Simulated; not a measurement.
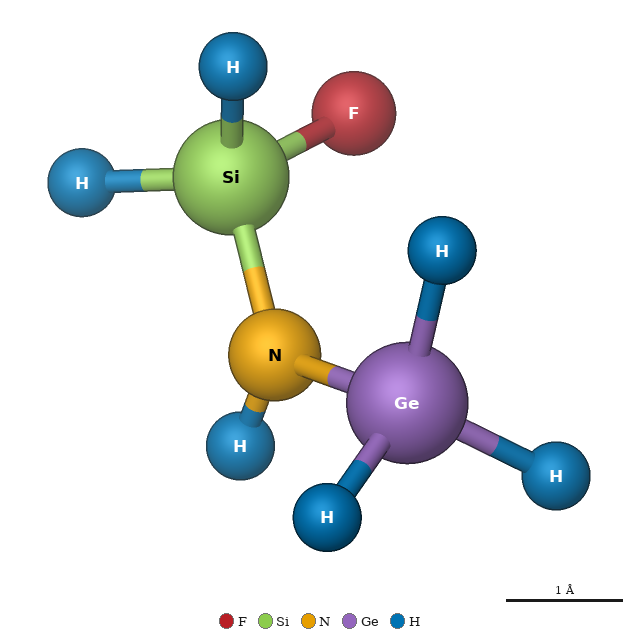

Starting geometry of the run.

Input:

```yaml
crystal:
  periodic: [false, false, false]
  atoms:
    - {symbol: F, position_ang: [0.403669, 1.081545, -2.285514]}
    - {symbol: Si, position_ang: [-0.377514, 1.224118, -0.891746]}
    - {symbol: N, position_ang: [-0.608304, -0.255879, -0.092456]}
    - {symbol: Ge, position_ang: [0.586667, -1.135373, 1.005819]}
    - {symbol: H, position_ang: [0.466484, 2.094200, -0.042728]}
    - {symbol: H, position_ang: [-1.692785, 1.817688, -1.226017]}
    - {symbol: H, position_ang: [-1.410165, -0.804862, -0.366469]}
    - {symbol: H, position_ang: [1.699460, -0.126611, 1.313497]}
    - {symbol: H, position_ang: [1.156711, -2.377796, 0.299012]}
    - {symbol: H, position_ang: [-0.141222, -1.568231, 2.289503]}
basis:
  gaussian: {orbitals: "6-31G*"}
hamiltonian: {xc: {name: BLYP}, dispersion: d3bjatm}
md: {timestep: 1 fs, n_steps: 30, ensemble: nvt_nose_hoover, temperature: 1500, initial_velocities: maxwell_boltzmann, seed: 109}
```

It was started with:

```sh
dft run in.yaml --threads 4 --pin off --events-out ev --progress --plain --max-ram 10444MiB
```

Result (its end):

```
mean field -68693.81411886 eV, -2524.4511065285 hartree, gradient 1.3e-5 eV, S^2 0.000000; 1 other end points of the search recorded, 0 dependent functions left out
the calculation of the forces begins
reference -68693.81447975 eV, -2524.4511197911 hartree; 34, 34 occupied and 62, 62 virtual orbitals, 1145 factors
md step    30: t =    30.00 fs  T =   810.3 K  F+E_penalty+E_count = -68694.26592566 eV  E_kin = 0.837882 eV  conserved = -68693.45539634 eV  (27 SCF iters, 3 dispersion substeps)
Total energy: -68694.26628655 eV, -2524.4677233846 hartree
Atom 0 at     0.267869     1.175183    -2.394105 Å, force    -0.548198     0.122657     0.663063 eV/Å
Atom 1 at    -0.240623     1.152108    -0.820081 Å, force     0.798123    -0.352187     0.173594 eV/Å
Atom 2 at    -0.668768    -0.452041    -0.254849 Å, force     1.822573     2.063635     0.608380 eV/Å
Atom 3 at     0.563598    -1.096078     1.022198 Å, force    -0.347445    -0.566987    -0.208297 eV/Å
Atom 4 at     0.841972     1.466195     0.123607 Å, force     0.631640     0.062195    -0.273107 eV/Å
Atom 5 at    -1.050955     2.333399    -0.459030 Å, force    -0.989187     0.036174    -0.684033 eV/Å
Atom 6 at    -1.408585    -0.994125    -0.593670 Å, force    -1.499339    -1.271856    -0.607834 eV/Å
Atom 7 at     1.416108     0.016151     1.479693 Å, force     0.774719     1.135795     0.220418 eV/Å
Atom 8 at     1.544656    -2.130272     0.494611 Å, force     0.139120    -0.644699    -0.401833 eV/Å
Atom 9 at    -0.016887    -1.520967     2.348000 Å, force    -0.782005    -0.584727     0.509652 eV/Å
Dipole moment:    -0.240715    -0.237435     0.169130 e Å
```

The run converged.

Run time: the run behind this (10 atoms in its input) needed 24 s of wall time on 4 threads of Intel Xeon Platinum 8581C. The host was shared, and the program was a development build.
